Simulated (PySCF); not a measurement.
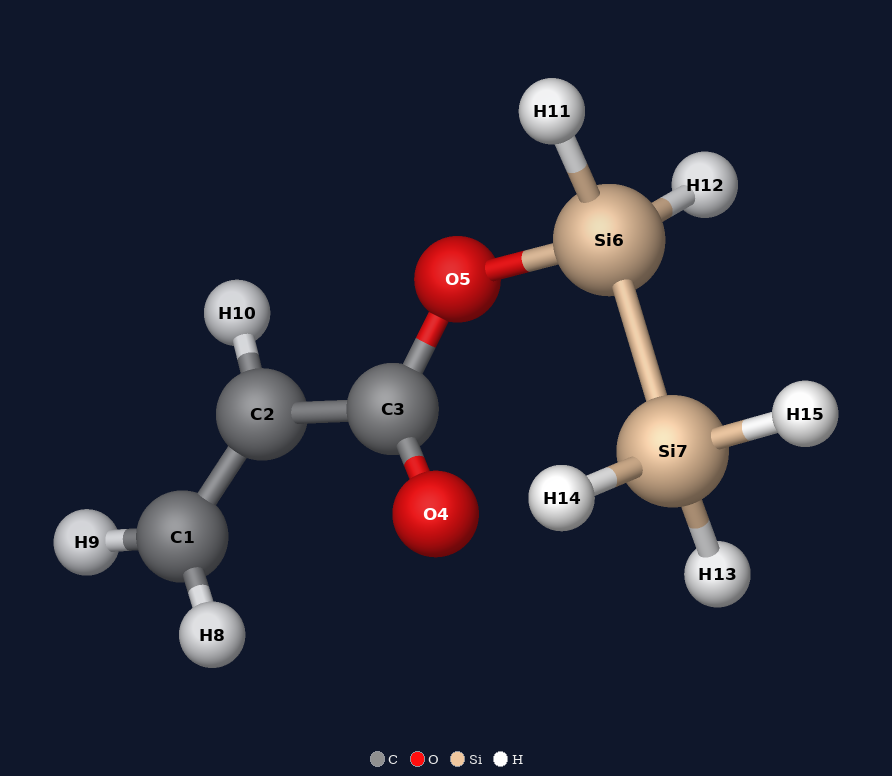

The computed structure is the end point of a GFN2-xTB optimisation. No frequency run is at hand to confirm it as a minimum. Properties computed with B3LYP/pcJ-1 indirect spin-spin coupling, non-relativistic, gas phase (PySCF 2.14.0). Isotopes: 13C, 1H, 17O, 29Si.

Give the spin–spin coupling constants of these pairs, with the number of bonds between them: Si6/H12, Si6/H11, Si6/Si7, Si7/H14, Si7/H13, C3/Si6, Si6/H15, Si6/H14, Si6/H13, Si7/H11, Si7/H12, C2/Si6, O4/Si6.

| pair | bonds apart | J (Hz) |
| --- | --- | --- |
| Si6, H12 | 1 | −222.8 |
| Si6, H11 | 1 | −222.5 |
| Si6, Si7 | 1 | 100.0 |
| Si7, H14 | 1 | −246.9 |
| Si7, H13 | 1 | −247.8 |
| C3, Si6 | 2 | 1.4 |
| Si6, H15 | 2 | −19.8 |
| Si6, H14 | 2 | −5.5 |
| Si6, H13 | 2 | −5.5 |
| Si7, H11 | 2 | −18.1 |
| Si7, H12 | 2 | −18.2 |
| C2, Si6 | 3 | −2.1 |
| O4, Si6 | 3 | 3.7 |

The geometry is semi-empirical. Around Si such bond lengths and angles can be off by a tenth of an ångström or more and by several degrees, and values that hang on the shape move with them.

The B3LYP/pcJ-1 indirect spin-spin coupling run behind this (15 atoms in its input) took 72 s on one thread of Arm Neoverse V1, with a peak memory of 1.2 GiB. The host was shared with other jobs, which can slow a run.
